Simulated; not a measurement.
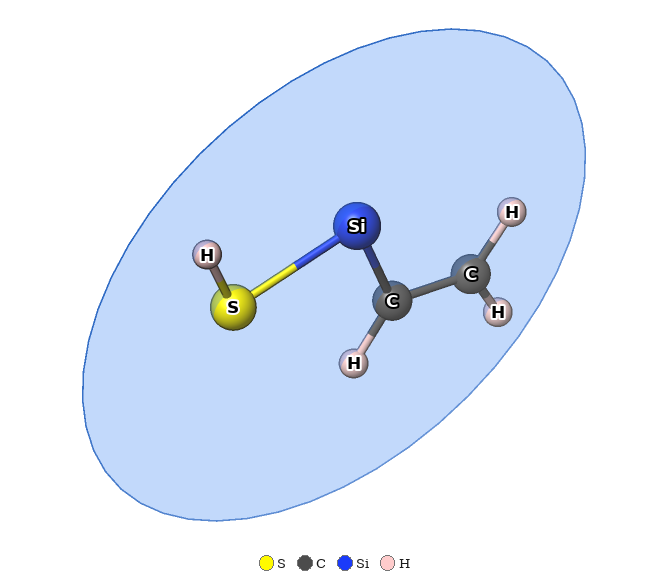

All proper rotation axes (lines) and mirror planes (discs) of the structure are drawn in. Distant atoms are faded towards the background colour. The computed structure is the end point of a PBE0-D4/def2-TZVP optimisation. No frequency run is at hand to confirm it as a minimum.

Name the symmetry elements and the point group.

It has 1 mirror plane. Point group Cs. The group has 2 operations. The geometry is achiral, and symmetry allows a dipole moment.

Run time: the PBE0-D4/def2-TZVP run behind this (8 atoms in its input) took 29 s (wall time) on 2 threads of Intel Xeon Platinum 8488C. The host was shared with other jobs. The program was a development build.
